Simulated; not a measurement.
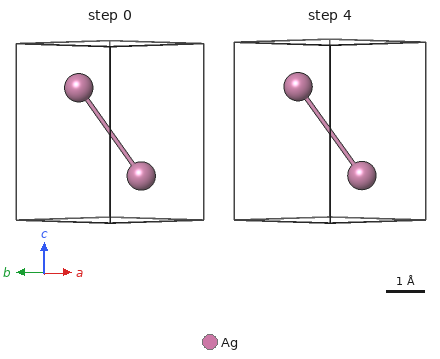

The structure of solid Ag (built on the hcp type) (coarse preliminary run) before (left) and after (right) a relaxation, at one scale.

The picture is a ball-and-stick view of the cell of the calculation, seen from a free direction.

Theory: DFT PBE, scalar-relativistic, plane waves, PAW. Settings: plane-wave cutoff 420 eV; k-point mesh 8 × 8 × 4; occupations gaussian; smearing width 0.05 eV; no spin polarisation; cell and atoms relaxed; force threshold 0.03 eV/Å; at most 60 steps.

**What changed between the two?**

No atom moves by more than 0.005 Å relative to the cell. Cell: a = b 2.892 → 2.953 Å (+2.1 %), c 4.723 → 4.759 Å (+0.8 %). Volume +5.1 %. Among the contacts that change: Ag–Ag 2.892 → 2.953 Å, Ag–Ag 2.892 → 2.927 Å. The space group stays P6_3/mmc (No. 194). The energy falls by 13.1 meV per atom in 3 accepted moves (4 points after the start). All forces vanish by symmetry, so only the cell relaxes. The pressure goes from 5.03 to −0.02 GPa. The SCF was repeated once at an unchanged geometry on a basis and grid sized afresh for the cell, which shifted the energy by 0.3 meV per atom at most. The run took roughly 11 core-seconds on a shared host.
